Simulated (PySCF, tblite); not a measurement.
# C6H11BN2O: geometry, infrared bands and NMR shifts

Wanted: the infrared bands and NMR shifts of C6H11BN2O (`C=C/C(=N\B(C)C)C(N)=O`), by calculation.

Computed with tblite 0.8.0 and PySCF 2.14.0, with density-fitted response routines of our own, on a single molecule in the gas phase. Atoms are numbered from 0 throughout.

## 1. The molecule as given

21 atoms, charge 0, multiplicity 1; geometry from: force field or distance geometry start.

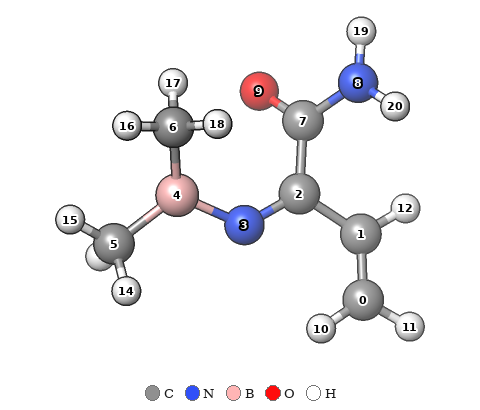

As it starts; carbon grey, nitrogen blue, boron pink, oxygen red, hydrogen white, atoms numbered.

## 2. Optimising the geometry with GFN2-xTB

The job: settings as JSON, then the geometry in Å.

```
{"job": {"kind": "relax", "xc": "GFN2-xTB", "basis": "xTB"}, "charge": 0, "multiplicity": 1}
C     -2.610500     1.714000    -0.633300
C     -2.325500     0.422000    -0.630900
C     -0.941000    -0.096200    -0.394000
N      0.039700     0.758800    -0.304700
B      1.514000     0.494500     0.053800
C      2.550900     1.659200    -0.265100
C      1.941600    -0.673100     1.043300
C     -0.746700    -1.552600    -0.374800
N     -1.612500    -2.398300     0.389800
O      0.145400    -2.080700    -1.081700
H     -1.866800     2.474200    -0.475300
H     -3.643900     2.030100    -0.799700
H     -3.127900    -0.291000    -0.774000
H      2.657200     1.778900    -1.363800
H      2.185100     2.618700     0.179100
H      3.550300     1.424900     0.175600
H      2.914000    -0.437800     1.530700
H      2.049500    -1.637700     0.498900
H      1.172600    -0.782600     1.846600
H     -1.491800    -3.430500     0.377000
H     -2.362500    -1.977500     1.002100
```

On the command line:

```console
$ OMP_NUM_THREADS=1 python probes_run.py task.json out
```

The driver reads the jobs from task.json and runs them one after another.

The log of the run:

```text
step      E/eV     max force
  0    -803.38849    3.869
  1    -803.74419    3.072
  2    -803.91921    1.450
  3    -803.99081    0.875
  4    -804.05948    0.713
  5    -804.09650    0.506
  6    -804.13515    0.488
  7    -804.18194    0.426
  8    -804.20433    0.405
  9    -804.22010    0.329
 10    -804.23534    0.272
 11    -804.25542    0.297
 12    -804.27518    0.315
 13    -804.29044    0.366
 14    -804.30344    0.344
 15    -804.31659    0.237
 16    -804.32882    0.229
 17    -804.33915    0.220
 18    -804.34876    0.261
 19    -804.35898    0.221
 20    -804.36913    0.245
 21    -804.37825    0.244
 22    -804.38650    0.232
 23    -804.39464    0.212
 24    -804.40334    0.210
 25    -804.41218    0.250
 26    -804.42091    0.268
 27    -804.43047    0.244
 28    -804.44198    0.310
 29    -804.45522    0.286
 30    -804.46876    0.256
 31    -804.48117    0.330
 32    -804.49326    0.339
 33    -804.50598    0.362
 34    -804.52086    0.362
 35    -804.53583    0.440
 36    -804.55084    0.296
 37    -804.56215    0.336
 38    -804.57376    0.232
 39    -804.58529    0.220
 40    -804.59660    0.313
 41    -804.60592    0.273
 42    -804.61489    0.191
 43    -804.62287    0.455
 44    -804.63210    0.305
 45    -804.64250    0.270
 46    -804.65943    0.244
 47    -804.66377    0.175
 48    -804.67071    0.175
 49    -804.67593    0.154
 50    -804.68150    0.161
 51    -804.68727    0.179
 52    -804.69234    0.155
 53    -804.69726    0.182
 54    -804.70248    0.192
 55    -804.70842    0.156
 56    -804.71367    0.161
 57    -804.71646    0.129
 58    -804.71998    0.130
 59    -804.72325    0.113
 60    -804.72560    0.137
 61    -804.72715    0.110
 62    -804.72836    0.095
 63    -804.72988    0.094
 64    -804.73130    0.075
 65    -804.73226    0.066
 66    -804.73315    0.067
 67    -804.73426    0.065
 68    -804.73565    0.069
 69    -804.73682    0.066
 70    -804.73759    0.083
 71    -804.73812    0.072
 72    -804.73863    0.077
 73    -804.73922    0.066
 74    -804.74013    0.080
 75    -804.74097    0.073
 76    -804.74186    0.081
 77    -804.74279    0.077
 78    -804.74374    0.062
 79    -804.74467    0.063
 80    -804.74581    0.067
 81    -804.74683    0.091
 82    -804.74785    0.090
 83    -804.74902    0.103
 84    -804.75067    0.104
 85    -804.75256    0.092
 86    -804.75493    0.116
 87    -804.75730    0.139
 88    -804.75920    0.243
 89    -804.76144    0.129
 90    -804.76349    0.102
 91    -804.76582    0.098
 92    -804.76688    0.082
 93    -804.76857    0.090
 94    -804.77043    0.087
 95    -804.77245    0.098
 96    -804.77368    0.133
 97    -804.77444    0.105
 98    -804.77551    0.124
 99    -804.77643    0.057
100    -804.77757    0.062
101    -804.77862    0.069
102    -804.77960    0.071
103    -804.78074    0.084
104    -804.78174    0.090
105    -804.78274    0.078
106    -804.78393    0.113
107    -804.78524    0.113
108    -804.78643    0.119
109    -804.78760    0.113
110    -804.78916    0.128
111    -804.79156    0.161
112    -804.79424    0.158
113    -804.79673    0.189
114    -804.79896    0.163
115    -804.80176    0.173
116    -804.80522    0.193
117    -804.80859    0.174
118    -804.81189    0.300
119    -804.81530    0.194
120    -804.81807    0.237
121    -804.82214    0.264
122    -804.82578    0.192
123    -804.82788    0.151
124    -804.82934    0.256
125    -804.83036    0.113
126    -804.83279    0.110
127    -804.83503    0.111
128    -804.83728    0.129
129    -804.83985    0.169
130    -804.84217    0.194
131    -804.84477    0.148
132    -804.84844    0.142
133    -804.85403    0.168
134    -804.86024    0.318
135    -804.86798    0.260
136    -804.87263    0.528
137    -804.87127    1.162
138    -804.88834    0.259
139    -804.89400    0.168
140    -804.90341    0.345
141    -804.90804    0.376
142    -804.91352    0.166
143    -804.91666    0.179
144    -804.92048    0.253
145    -804.92334    0.108
146    -804.92504    0.211
147    -804.92690    0.109
148    -804.92930    0.235
149    -804.93249    0.146
150    -804.93574    0.143
151    -804.93765    0.150
152    -804.93978    0.108
153    -804.94147    0.118
154    -804.94259    0.090
155    -804.94347    0.096
156    -804.94451    0.094
157    -804.94557    0.072
158    -804.94609    0.059
159    -804.94657    0.046
160    -804.94700    0.046
161    -804.94737    0.044
162    -804.94761    0.078
163    -804.94782    0.050
164    -804.94810    0.036
165    -804.94836    0.044
166    -804.94878    0.052
167    -804.94935    0.054
168    -804.95021    0.065
169    -804.95125    0.076
170    -804.95241    0.073
171    -804.95357    0.065
172    -804.95468    0.066
173    -804.95560    0.083
174    -804.95662    0.061
175    -804.95748    0.048
176    -804.95813    0.041
177    -804.95844    0.059
178    -804.95878    0.046
179    -804.95907    0.066
180    -804.95937    0.057
181    -804.95967    0.061
182    -804.96000    0.054
183    -804.96035    0.036
184    -804.96059    0.030
185    -804.96074    0.026
186    -804.96086    0.024
187    -804.96098    0.026
188    -804.96109    0.033
189    -804.96125    0.047
190    -804.96149    0.060
191    -804.96179    0.061
192    -804.96209    0.049
193    -804.96232    0.030
194    -804.96249    0.027
195    -804.96263    0.035
196    -804.96276    0.028
197    -804.96286    0.030
198    -804.96292    0.020
199    -804.96295    0.022
200    -804.96298    0.019
201    -804.96302    0.023
202    -804.96307    0.029
203    -804.96313    0.030
204    -804.96322    0.033
205    -804.96334    0.034
206    -804.96349    0.032
207    -804.96364    0.029
208    -804.96376    0.028
209    -804.96388    0.037
210    -804.96401    0.042
211    -804.96416    0.050
212    -804.96432    0.045
213    -804.96447    0.042
214    -804.96461    0.029
215    -804.96473    0.036
216    -804.96487    0.031
217    -804.96501    0.035
218    -804.96516    0.028
219    -804.96529    0.035
220    -804.96539    0.026
221    -804.96545    0.037
222    -804.96549    0.017
223    -804.96552    0.013
224    -804.96554    0.008
```

Along the way: (not every step is listed)

```tsv
step	energy from step 0 (eV)	largest force (eV/Å)
0	0.0000	3.8687
1	-0.3557	3.0717
2	-0.5307	1.4504
3	-0.6023	0.8754
4	-0.6710	0.7129
5	-0.7080	0.5065
6	-0.7467	0.4877
7	-0.7935	0.4259
8	-0.8158	0.4052
29	-1.0667	0.2856
50	-1.2930	0.1606
71	-1.3496	0.0719
92	-1.3784	0.0819
113	-1.4082	0.1894
134	-1.4717	0.3176
155	-1.5550	0.0963
176	-1.5696	0.0409
197	-1.5744	0.0301
218	-1.5767	0.0277
219	-1.5768	0.0346
220	-1.5769	0.0259
221	-1.5770	0.0367
222	-1.5770	0.0175
223	-1.5770	0.0130
224	-1.5770	0.0083
```

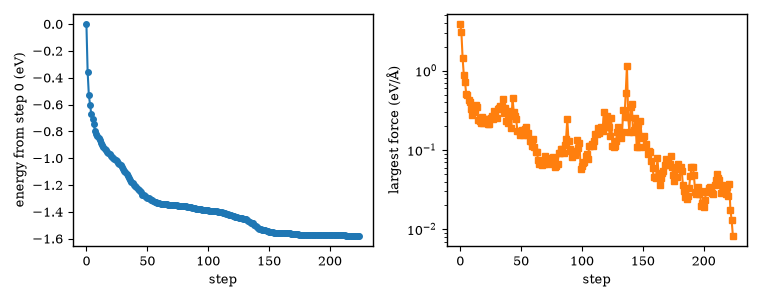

Energy and largest force along the relaxation.

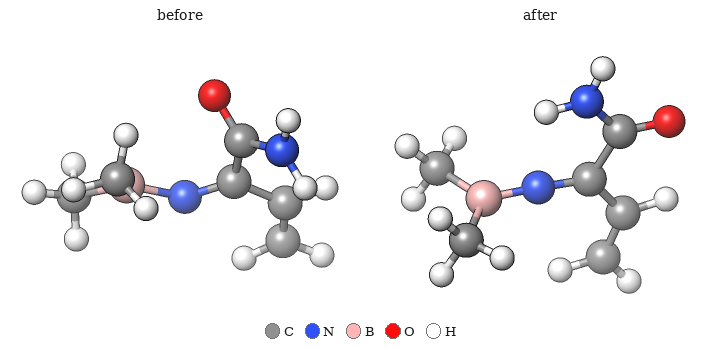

Before and after, at one scale.

Distances of close pairs at the start and the end, largest changes first:

```tsv
bond	before (Å)	after (Å)	change (Å)
N3–B4	1.540	1.339	-0.201
C7–N8	1.432	1.348	-0.083
N8–H20	1.056	1.006	-0.049
C2–N3	1.304	1.256	-0.048
C2–C7	1.469	1.516	+0.047
C7–O9	1.255	1.213	-0.042
C1–C2	1.497	1.459	-0.038
N8–H19	1.039	1.005	-0.034
```

The final coordinates are the input of the step that follows.

## 3. Infrared spectrum with GFN2-xTB

The job: settings as JSON, then the geometry in Å.

```
{"job": {"kind": "ir", "xc": "GFN2-xTB", "basis": "xTB"}, "charge": 0, "multiplicity": 1}
C     -2.131976     1.946457    -0.227384
C     -2.244802     0.673157    -0.587276
C     -1.164705    -0.298711    -0.456064
N     -0.016751    -0.028172    -0.022791
B      1.187101     0.313417     0.454142
C      2.342040     0.774190    -0.548883
C      1.474964     0.214847     2.022914
C     -1.499113    -1.713146    -0.888216
N     -0.468618    -2.571286    -0.749168
O     -2.588260    -2.029548    -1.317381
H     -1.210680     2.325514     0.185324
H     -2.945695     2.642874    -0.331778
H     -3.157997     0.269172    -1.000344
H      2.040777     0.716664    -1.591270
H      2.631579     1.802048    -0.343794
H      3.232775     0.163369    -0.420842
H      1.788776     1.180674     2.411332
H      2.283520    -0.484736     2.222990
H      0.605952    -0.106298     2.590728
H     -0.577865    -3.534799    -1.014298
H      0.410059    -2.238745    -0.388413
```

The log of the run:

```text
mode    cm-1     km/mol
  1      33.6      9.10
  2      40.1      0.11
  3      45.5      0.13
  4      66.5      0.07
  5      73.1      0.64
  6      79.9      0.68
  7     113.1      0.94
  8     166.8      5.54
  9     246.9      4.03
 10     302.6      3.38
 11     313.8      5.77
 12     344.2     16.86
 13     355.0    238.97
 14     383.4      1.35
 15     453.2     17.19
 16     472.3      0.72
 17     546.9      0.37
 18     572.7     23.76
 19     615.5     23.98
 20     642.8      8.20
 21     749.0      0.77
 22     780.0      3.84
 23     803.6      0.18
 24     839.4      0.06
 25     901.1      7.43
 26     903.0     85.70
 27     915.4     31.07
 28    1016.2     21.94
 29    1017.9     37.84
 30    1044.3      1.53
 31    1084.7     81.70
 32    1096.7     29.65
 33    1256.5     88.81
 34    1286.6     19.71
 35    1359.3     43.66
 36    1371.5      4.05
 37    1382.1     10.33
 38    1393.1     25.45
 39    1427.6    110.13
 40    1493.8      0.43
 41    1496.9      0.18
 42    1501.9      1.69
 43    1503.3      2.87
 44    1653.1     11.08
 45    1753.2    501.58
 46    1863.0      4.88
 47    3021.9      2.16
 48    3026.0     74.42
 49    3031.7      3.18
 50    3036.8     76.23
 51    3043.2     12.30
 52    3043.6     50.74
 53    3084.7      1.17
 54    3098.7     14.82
 55    3133.7     24.80
 56    3457.0      8.78
 57    3535.1     17.23
```

Which atoms move in the most intense modes:

```tsv
cm⁻¹	km/mol	atoms
355	239.0	H20 48 %, H19 30 %, N8 18 %
903	85.7	B4 21 %, H14 16 %, H16 15 %, H17 12 %
1085	81.7	B4 67 %, C6 11 %, C5 11 %
1256	88.8	C7 33 %, H12 26 %, H19 17 %
1428	110.1	H20 35 %, H19 25 %, N8 22 %
1753	501.6	C7 64 %, O9 31 %
3026	74.4	H15 40 %, H17 26 %, H14 21 %
3037	76.2	H16 37 %, H14 29 %, H15 14 %
```

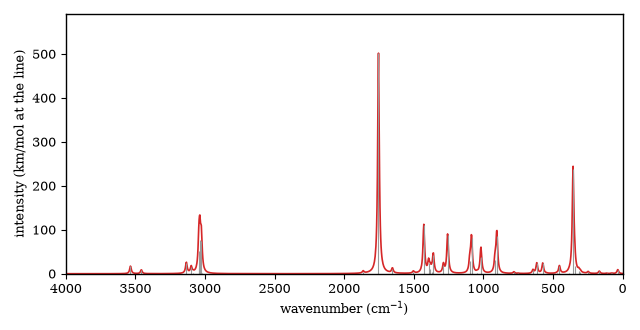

The infrared spectrum from these modes, unscaled. Lines are broadened to a width of 14 cm⁻¹ (Lorentzian).

## 4. Nuclear shieldings: PBE0/pcSseg-1

Same as in step 3 but for these lines:

```diff
@@ -1,2 +1,2 @@
-{"job": {"kind": "ir", "xc": "GFN2-xTB", "basis": "xTB"}, "charge": 0, "multiplicity": 1}
+{"job": {"kind": "nmr", "xc": "PBE0", "basis": "pcSseg-1"}, "charge": 0, "multiplicity": 1}
 C     -2.131976     1.946457    -0.227384
```

With the program's defaults for keys left out, this is: GIAO PBE0/pcSseg-1 NMR shielding, non-relativistic, gas phase.

The log of the run:

```text
coarse grid: 17632 points
cycle   1  E = -444.0329600743  dE =  1.532e+00  |g| = 9.727e-01  |ddm| = 4.135e+00
cycle   2  E = -443.4872708081  dE =  5.457e-01  |g| = 1.923e+00  |ddm| = 3.026e+00
cycle   3  E = -444.2223104921  dE = -7.350e-01  |g| = 2.650e-01  |ddm| = 2.352e+00
cycle   4  E = -444.2360547409  dE = -1.374e-02  |g| = 1.039e-01  |ddm| = 2.869e-01
cycle   5  E = -444.2377013604  dE = -1.647e-03  |g| = 5.383e-02  |ddm| = 1.148e-01
cycle   6  E = -444.2383498520  dE = -6.485e-04  |g| = 9.403e-03  |ddm| = 4.876e-02
cycle   7  E = -444.2383673297  dE = -1.748e-05  |g| = 3.572e-03  |ddm| = 8.826e-03
cycle   8  E = -444.2383700233  dE = -2.694e-06  |g| = 6.682e-04  |ddm| = 2.881e-03
final grid: 170744 points
cycle   9  E = -444.3014174094  dE = -3.396e-05  |g| = 1.355e-02  |ddm| = 3.572e-02
cycle  10  E = -444.3013308188  dE =  8.659e-05  |g| = 2.517e-02  |ddm| = 3.125e-02
cycle  11  E = -444.3014535039  dE = -1.227e-04  |g| = 3.390e-03  |ddm| = 2.340e-02
cycle  12  E = -444.3014559909  dE = -2.487e-06  |g| = 2.846e-04  |ddm| = 2.903e-03
cycle  13  E = -444.3014560004  dE = -9.446e-09  |g| = 2.145e-04  |ddm| = 3.879e-04
cycle  14  E = -444.3014560102  dE = -9.780e-09  |g| = 5.428e-05  |ddm| = 1.855e-04
cycle  15  E = -444.3014560108  dE = -6.282e-10  |g| = 1.835e-05  |ddm| = 5.520e-05
converged SCF energy = -444.3014560108

GIAO shielding tensors (ppm)
atom      isotropic    diamagn.    paramagn.     s11        s22        s33       span
  0 C       52.230     256.595    -204.365    -64.900     46.320    175.269    240.169
  1 C       53.088     252.973    -199.885    -66.567     53.909    171.921    238.487
  2 C       45.082     257.429    -212.348    -28.466     47.537    116.174    144.640
  3 N      -88.393     327.341    -415.734   -202.976   -155.583     93.380    296.357
  4 B       71.949     199.804    -127.854     43.058     51.820    120.970     77.912
  5 C      182.449     253.177     -70.727    174.580    180.971    191.798     17.218
  6 C      182.285     253.223     -70.938    174.441    180.675    191.740     17.298
  7 C       22.237     244.456    -222.219    -73.441     43.649     96.503    169.944
  8 N      157.490     325.396    -167.906     57.355    185.589    229.527    172.172
  9 O      -71.344     397.912    -469.256   -366.275   -215.624    367.868    734.143
 10 H       25.376      34.156      -8.779     22.970     23.981     29.177      6.207
 11 H       25.511      27.717      -2.206     23.677     24.680     28.177      4.500
 12 H       24.169      31.142      -6.972     21.196     22.585     28.728      7.532
 13 H       31.327      33.202      -1.875     27.040     29.956     36.986      9.946
 14 H       31.066      30.932       0.134     27.511     28.377     37.310      9.799
 15 H       31.203      30.899       0.303     27.589     28.890     37.129      9.540
 16 H       31.082      30.902       0.180     27.441     28.554     37.251      9.810
 17 H       31.187      30.983       0.204     27.699     28.697     37.166      9.467
 18 H       31.340      33.268      -1.928     27.062     29.980     36.978      9.916
 19 H       26.952      29.086      -2.133     22.984     23.158     34.715     11.731
 20 H       25.102      36.057     -10.955     17.462     27.022     30.822     13.360
```

Wall time 63 s (1 thread of Intel Xeon Platinum 8259CL at 2.50GHz, shared host); peak memory 1.1 GiB.

Shifts follow as δ = σ(reference) − σ, with reference shieldings (ppm) from runs at the same level and on the same kind of geometry: ¹H TMS 31.72, ¹³C TMS 186.9, ¹⁵N NH3 267.7, ¹⁷O H2O 336.1, ¹¹B BF3·OEt2 100.1. The references are single molecules in the gas phase, so shifts against H2O, NH3, PH3, H3PO4 or CFCl3 are not on the usual liquid scales and can be off by tens of ppm. Atoms listed in one row are averaged.

```tsv
atoms	environment	σ (ppm)	δ (ppm)	δ scaled to CDCl3
C7	amide carbonyl carbon	22.2	164.7	158.8
C2	C=N carbon	45.1	141.8	136.5
C0	terminal =CH2 carbon	52.2	134.7	129.5
C1	alkene CH	53.1	133.8	128.7
C5, C6	methyl carbon bonded to B	182.4	4.6	2.5
H12	hydrogen on an alkene CH	24.17	7.55	7.22
H20	hydrogen on an amide-type nitrogen	25.10	6.61	–
H10	hydrogen on a terminal =CH2 carbon	25.38	6.34	6.08
H11	hydrogen on a terminal =CH2 carbon	25.51	6.21	5.96
H19	hydrogen on an amide-type nitrogen	26.95	4.76	–
H13, H14, H15, H16, H17, H18	hydrogen on a methyl carbon bonded to B	31.20	0.52	0.59
N3	imine nitrogen	-88.4	356.1	–
N8	amide-type nitrogen	157.5	110.2	–
B4	boron bonded to 2 C, N	71.9	28.1	–
O9	amide-type carbonyl oxygen	-71.3	407.4	–
```

The scaled column applies a straight-line fit of computed shieldings to shifts measured in CDCl3 (root-mean-square error 0.16 ppm for H, 1.9 ppm for C).

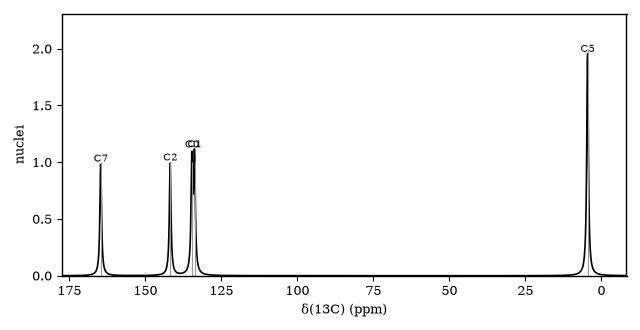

¹³C lines at the computed shifts, without couplings. Lines are broadened to a width of 0.64 ppm (Lorentzian).

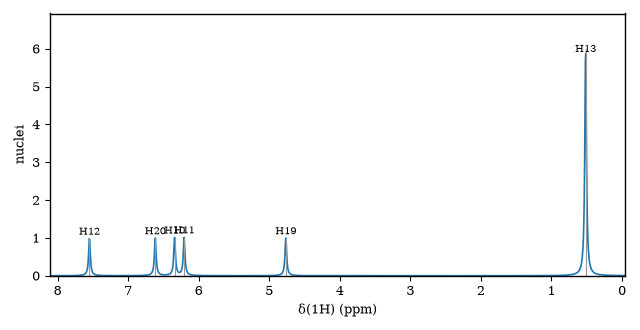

¹H lines at the computed shifts, without couplings. Lines are broadened to a width of 0.03 ppm (Lorentzian).

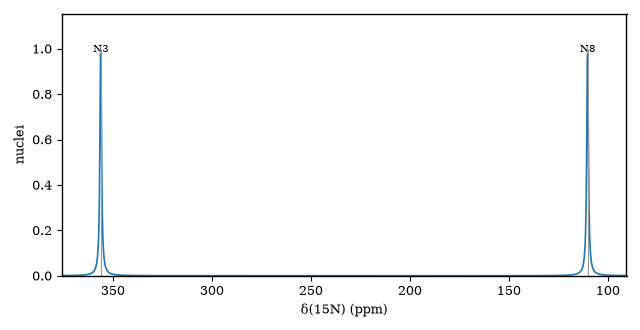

¹⁵N lines at the computed shifts, without couplings. Lines are broadened to a width of 0.98 ppm (Lorentzian).

The run also stored atomic charges by several schemes (e):

```tsv
atoms	Mulliken	IAO	Hirshfeld	ESP fit
C0	-0.06	-0.26	-0.07	-0.32
C1	-0.16	-0.17	-0.05	-0.19
C2	0.13	0.12	0.09	0.20
N3	-0.48	-0.20	-0.12	-0.37
B4	0.32	0.23	0.17	0.67
C5, C6	-0.49	-0.57	-0.19	-0.71
C7	0.49	0.42	0.17	0.67
N8	-0.40	-0.49	-0.17	-0.91
O9	-0.42	-0.49	-0.28	-0.54
```

ESP fit charges:

C0 -0.32; C1 -0.19; C2 0.20; N3 -0.37; B4 0.67; C5 -0.71; C6 -0.71; C7 0.67; N8 -0.91; O9 -0.54; H10 0.16; H11 0.18; H12 0.16; H13 0.14; H14 0.16; H15 0.16; H16 0.16; H17 0.15; H18 0.15; H19 0.43; H20 0.37

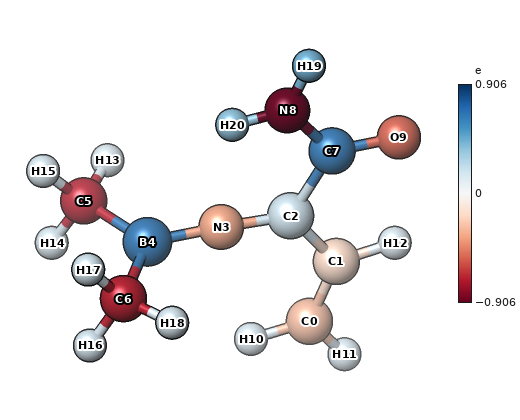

ESP fit charges, as colours on the atoms.

Mayer bond orders: C0–C1 1.92, C1–C2 1.04, C2–N3 1.64, N3–B4 1.39, B4–C5 1.00, B4–C6 1.00, C2–C7 0.88, C7–N8 1.25, C7–O9 1.92.

## 5. Results

| quantity | value |
| --- | --- |
| strongest single infrared mode (GFN2-xTB) | 1753 cm⁻¹, 502 km/mol |
| zero-point energy (GFN2-xTB) | 103.3 kcal/mol |
| ¹³C shifts against TMS (PBE0/pcSseg-1, means over atoms taken as alike) | 164.7, 141.8, 134.7, 133.8, 4.6 ppm |
| ¹H shifts against TMS (PBE0/pcSseg-1, means over atoms taken as alike) | 7.55, 6.61, 6.34, 6.21, 4.76, 0.52 ppm |
| ¹⁵N shifts against NH3 (PBE0/pcSseg-1) | 356.1, 110.2 ppm |
| ¹¹B shifts against BF3·OEt2 (PBE0/pcSseg-1) | 28.1 ppm |
| ¹⁷O shifts against H2O (PBE0/pcSseg-1) | 407.4 ppm |

In words: Over 224 steps the energy fell by 1.577 eV; of the close pairs, N3–B4 changed most, 1.540 to 1.339 Å. No mode is imaginary among the 57: a minimum at this level. The strongest single mode, at 1753 cm⁻¹, moves mainly C7. Unscaled tight-binding wavenumbers are off by several per cent, some by more. Its intensities can rank the bands wrongly. C7 (amide carbonyl carbon) lies farthest downfield among carbon, at 164.7 ppm; it is a carbonyl in resonance with an O or N lone pair, the region of acids, esters and amides. The most deshielded hydrogen is H12 (hydrogen on an alkene CH), at 7.55 ppm: olefinic region. At PBE0/pcSseg-1: The largest span, 734 ppm, is at O9, where the paramagnetic term is -469 ppm.
